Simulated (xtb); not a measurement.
Geometry relaxation of C5H5FMoN2O2 (part 1 of 5)

System: C5H5FMoN2O2 (MoCp(NO)2F).
Method: GFN1-xTB (xtb 6.7.1).

The geometry comes from this level: GFN2-xTB.

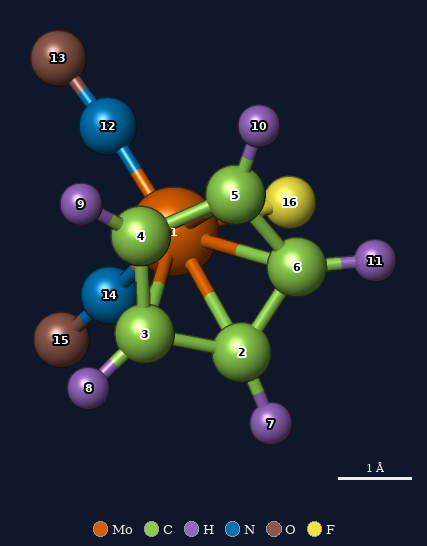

Figure 1. The starting structure (ball-and-stick view, seen at a tilt; atoms are numbered from 1 in the order of the input). Sticks mark near contacts.

### The input (coord)
```
$coord
     -0.054650879524     -0.092861141764     -1.704778628809  mo
     -2.399593130311      0.152973329788      2.031663453846  c
     -0.443858872152      1.995985424613      2.117608197994  c
      1.906336817261      0.703507241676      2.122672664008  c
      1.395184797811     -1.936553537994      2.046327728574  c
     -1.248655434108     -2.251079554177      2.029244604407  c
     -4.393027424656      0.517860547192      2.335323544813  h
     -0.707494563799      3.988607136725      2.518986026865  h
      3.729242226120      1.546249504214      2.533820376943  h
      2.771774690556     -3.422501881571      2.356790833588  h
     -2.235470416387     -4.042407639493      2.159219967259  h
      2.599148209072     -0.155505562795     -3.714067725339  n
      4.454008886698     -0.043161344686     -4.926062472629  o
     -1.397093421197      2.194236592348     -3.717185773445  n
     -2.201058503658      3.868420555199     -4.930881274247  o
     -1.774792981726     -3.023788566536     -3.258681523827  f
$end
```

### File xtb.inp
```
$chrg 0
$spin 0
$end
```

Machine: 1 thread of Intel Xeon @ 2.50GHz (Skylake/Cascade Lake), 189 GiB of memory available, shared host.

Run as:
```bash
xtb coord --input xtb.inp -o vtight --gfn 1 -P 1 > run.log 2> xtb.err
```

### Log
```
* xtb version 6.7.1
   ID    Z sym.   atoms
    1   42 mo     1
    2    6 c      2-6
    3    1 h      7-11
    4    7 n      12, 14
    5    8 o      13, 15
    6    9 f      16

           -------------------------------------------------
          |                Calculation Setup                |
           -------------------------------------------------

          program call               : xtb coord --input xtb.inp -o vtight --gfn 1 -P 1
          coordinate file            : coord
          omp threads                :                     1

           -------------------------------------------------
          |                 G F N 1 - x T B                 |
           -------------------------------------------------

      * Hamiltonian:
        H0-scaling (s, p, d)           1.850000    2.250000    2.000000
        zeta-weighting                 0.000000
      * Dispersion:
        s8                             2.400000
        a1                             0.630000
        a2                             5.000000
        s9                             0.000000
      * Repulsion:
        kExp                           1.500000
        rExp                           1.000000
      * Coulomb:
        alpha                          2.000000
        third order                    atomic
        anisotropic                    false
      * Halogen bond correction:
        rad-scale                      1.300000
        damping                        0.440000

          ...................................................
          :                      SETUP                      :
          :.................................................:
          :  # basis functions                  60          :
          :  # atomic orbitals                  59          :
          :  # shells                           33          :
          :  # electrons                        60          :
          :  # halogen bonds                     0          :
          :  max. iterations                   250          :
          :  Hamiltonian                  GFN1-xTB          :
          :  restarted?                      false          :
          :  GBSA solvation                  false          :
          :  PC potential                    false          :
          :  electronic temp.          300.0000000     K    :
          :  accuracy                    1.0000000          :
          :  -> integral cutoff          0.2500000E+02      :
          :  -> integral neglect         0.1000000E-07      :
          :  -> SCF convergence          0.1000000E-05 Eh   :
          :  -> wf. convergence          0.2000000E-04 e    :
          :  Broyden damping             0.4000000          :
          :  net charge                          0          :
          :  unpaired electrons                  0          :
          ...................................................

 iter      E             dE          RMSdq      gap      omega  full diag
   1    -36.1715024 -0.361715E+02  0.104E+01    2.40       0.0  T
   2    -36.4237907 -0.252288E+00  0.602E+00    1.07       1.0  T
   3    -36.4242414 -0.450672E-03  0.400E+00    2.03       1.0  T
   4    -36.4618884 -0.376470E-01  0.172E+00    1.23       1.0  T
   5    -36.4961179 -0.342295E-01  0.117E-01    1.47       1.0  T
   6    -36.4962650 -0.147154E-03  0.519E-02    1.50       1.0  T
   7    -36.4963024 -0.374087E-04  0.371E-02    1.50       1.0  T
   8    -36.4963538 -0.514031E-04  0.148E-02    1.49       1.7  T
   9    -36.4963552 -0.138065E-05  0.345E-03    1.50       7.2  T
  10    -36.4963553 -0.483109E-07  0.113E-03    1.50      22.2  T
  11    -36.4963553 -0.558416E-08  0.474E-05    1.50     527.1  T
  12    -36.4963553 -0.974865E-11  0.131E-05    1.50    1915.7  T

   *** convergence criteria satisfied after 12 iterations ***

         #    Occupation            Energy/Eh            Energy/eV
      -------------------------------------------------------------
         1        2.0000           -0.8994382             -24.4750
       ...           ...                  ...                  ...
        24        2.0000           -0.5044041             -13.7255
        25        2.0000           -0.5039251             -13.7125
        26        2.0000           -0.4746222             -12.9151
        27        2.0000           -0.4717874             -12.8380
        28        2.0000           -0.4530187             -12.3273
        29        2.0000           -0.4327716             -11.7763
        30        2.0000           -0.4271176             -11.6225 (HOMO)
        31                         -0.3721077             -10.1256 (LUMO)
        32                         -0.3171869              -8.6311
        33                         -0.3070289              -8.3547
        34                         -0.2813337              -7.6555
        35                         -0.2524191              -6.8687
       ...                                ...                  ...
        59                          1.0588219              28.8120
      -------------------------------------------------------------
                  HL-Gap            0.0550099 Eh            1.4969 eV
             Fermi-level           -0.3996127 Eh          -10.8740 eV

 SCC (total)                   0 d,  0 h,  0 min,  0.051 sec
 SCC setup                      ...        0 min,  0.000 sec (  0.470%)
 Dispersion                     ...        0 min,  0.000 sec (  0.251%)
 classical contributions        ...        0 min,  0.000 sec (  0.095%)
 integral evaluation            ...        0 min,  0.012 sec ( 22.756%)
 iterations                     ...        0 min,  0.015 sec ( 28.706%)
 molecular gradient             ...        0 min,  0.024 sec ( 46.714%)
 printout                       ...        0 min,  0.000 sec (  0.956%)

         :::::::::::::::::::::::::::::::::::::::::::::::::::::
         ::                     SUMMARY                     ::
         :::::::::::::::::::::::::::::::::::::::::::::::::::::
         :: total energy             -36.162029225841 Eh    ::
         :: gradient norm              0.036104257961 Eh/a0 ::
         :: HOMO-LUMO gap              1.496894740010 eV    ::
         ::.................................................::
         :: SCC energy               -36.496355259171 Eh    ::
         :: -> electrostatic           0.137548012295 Eh    ::
         :: repulsion energy           0.342876473454 Eh    ::
         :: dispersion energy         -0.008550440124 Eh    ::
         :: halogen bond corr.         0.000000000000 Eh    ::
         :: add. restraining           0.000000000000 Eh    ::
         :: total charge               0.000000000000 e     ::
         :::::::::::::::::::::::::::::::::::::::::::::::::::::

      -----------------------------------------------------------
     |                   =====================                   |
     |                        A N C O P T                        |
     |                   =====================                   |
     |               Approximate Normal Coordinate               |
     |                Rational Function Optimizer                |
      -----------------------------------------------------------
      -----------------------------------------------------------
     |                   =====================                   |
     |                        A N C O P T                        |
     |                   =====================                   |
     |               Approximate Normal Coordinate               |
     |                Rational Function Optimizer                |
      -----------------------------------------------------------

          ...................................................
          :                      SETUP                      :
          :.................................................:
          :   optimization level         verytight          :
          :   max. optcycles                   320          :
          :   ANC micro-cycles                  20          :
          :   degrees of freedom                42          :
          :.................................................:
          :   RF solver                   davidson          :
          :   write xtbopt.log                true          :
          :   linear?                        false          :
          :   energy convergence         0.1000000E-06 Eh   :
          :   grad. convergence          0.2000000E-03 Eh/α :
          :   maxmium RF displ.          1.0000000          :
          :   Hlow (freq-cutoff)         0.1000000E-01      :
          :   Hmax (freq-cutoff)         5.0000000          :
          :   S6 in model hess.         20.0000000          :
          ...................................................

generating ANC from exact Hessian ...
Using Lindh-Hessian (1995)
 Shifting diagonal of input Hessian by    8.9246704542590843E-003
 Lowest  eigenvalues of input Hessian
    0.000000    0.000000    0.000000    0.000000    0.000000    0.000000
    0.010000    0.010611    0.011520    0.013423    0.017879    0.020203
    0.020520    0.029293    0.029678    0.030783    0.039448    0.040188
 Highest eigenvalues
    1.674184    1.683003    1.732604    1.754620    2.355537    2.369697

........................................................................
.............................. CYCLE    1 ..............................
........................................................................

 iter      E             dE          RMSdq      gap      omega  full diag
   1    -36.4963553 -0.364964E+02  0.437E-06    1.50       0.0  T
   2    -36.4963553  0.426326E-13  0.241E-06    1.50   10392.8  T
   3    -36.4963553 -0.923706E-13  0.193E-06    1.50   12967.6  T
     SCC iter.                  ...        0 min,  0.004 sec
     gradient                   ...        0 min,  0.024 sec
 * total energy  :   -36.1620292 Eh     change       -0.1158185E-11 Eh
   gradient norm :     0.0361040 Eh/α   predicted     0.0000000E+00 (-100.00%)
   displ. norm   :     0.2111876 α      lambda       -0.3143325E-02
   maximum displ.:     0.1366172 α      in ANC's #7, #13, #18, ...

........................................................................
.............................. CYCLE    2 ..............................
........................................................................

 iter      E             dE          RMSdq      gap      omega  full diag
   1    -36.4923342 -0.364923E+02  0.889E-02    1.40       0.0  T
   2    -36.4923714 -0.371795E-04  0.990E-02    1.44       1.0  T
   3    -36.4924952 -0.123790E-03  0.118E-02    1.42       2.1  T
   4    -36.4924955 -0.286318E-06  0.884E-03    1.42       2.8  T
   5    -36.4924941  0.133596E-05  0.720E-03    1.42       3.5  T
   6    -36.4924959 -0.179869E-05  0.198E-03    1.42      12.7  T
   7    -36.4924960 -0.776474E-07  0.108E-04    1.42     230.5  T
   8    -36.4924960 -0.776694E-10  0.311E-05    1.42     805.1  T
     SCC iter.                  ...        0 min,  0.009 sec
     gradient                   ...        0 min,  0.023 sec
 * total energy  :   -36.1629898 Eh     change       -0.9606091E-03 Eh
   gradient norm :     0.0157311 Eh/α   predicted    -0.1641763E-02 (  70.91%)
   displ. norm   :     0.3300226 α      lambda       -0.2425527E-02
   maximum displ.:     0.3035215 α      in ANC's #2, #7, #10, ...

........................................................................
.............................. CYCLE    3 ..............................
........................................................................

 iter      E             dE          RMSdq      gap      omega  full diag
   1    -36.4907189 -0.364907E+02  0.615E-02    1.39       0.0  T
   2    -36.4907302 -0.112997E-04  0.399E-02    1.41       1.0  T
   3    -36.4907514 -0.212374E-04  0.166E-02    1.40       1.5  T
   4    -36.4907534 -0.193929E-05  0.620E-03    1.40       4.0  T
   5    -36.4907528  0.592537E-06  0.555E-03    1.40       4.5  T
   6    -36.4907537 -0.900699E-06  0.131E-03    1.40      19.1  T
   7    -36.4907537 -0.136843E-07  0.255E-04    1.40      97.9  T
   8    -36.4907537 -0.503867E-09  0.571E-05    1.40     437.5  T
   9    -36.4907537 -0.345324E-10  0.443E-06    1.40    5646.9  T
     SCC iter.                  ...        0 min,  0.009 sec
     gradient                   ...        0 min,  0.022 sec
 * total energy  :   -36.1639603 Eh     change       -0.9705026E-03 Eh
   gradient norm :     0.0179634 Eh/α   predicted    -0.1344851E-02 (  38.57%)
   displ. norm   :     0.1105252 α      lambda       -0.4676855E-03
   maximum displ.:     0.0831141 α      in ANC's #2, #7, #8, ...

........................................................................
.............................. CYCLE    4 ..............................
........................................................................

 iter      E             dE          RMSdq      gap      omega  full diag
   1    -36.4917567 -0.364918E+02  0.998E-02    1.38       0.0  T
   2    -36.4917458  0.109667E-04  0.932E-02    1.41       1.0  T
   3    -36.4918614 -0.115605E-03  0.101E-02    1.39       2.5  T
   4    -36.4918609  0.463967E-06  0.765E-03    1.39       3.3  T
   5    -36.4918626 -0.165980E-05  0.235E-03    1.39      10.6  T
   6    -36.4918626 -0.715052E-07  0.337E-04    1.39      74.2  T
   7    -36.4918626 -0.561563E-09  0.653E-05    1.39     383.0  T
   8    -36.4918626 -0.296723E-10  0.199E-05    1.39    1256.1  T
     SCC iter.                  ...        0 min,  0.009 sec
     gradient                   ...        0 min,  0.023 sec
 * total energy  :   -36.1642815 Eh     change       -0.3211337E-03 Eh
   gradient norm :     0.0050995 Eh/α   predicted    -0.2366990E-03 ( -26.29%)
   displ. norm   :     0.1375846 α      lambda       -0.2269636E-03
   maximum displ.:     0.1121779 α      in ANC's #2, #4, #13, ...
```

Timing: the xtb run behind this (16 atoms in its input) needed 0.92 s of wall time on one thread of Intel Xeon at 2.5 GHz (Skylake/Cascade Lake). The machine was shared with other jobs, which can slow a run.
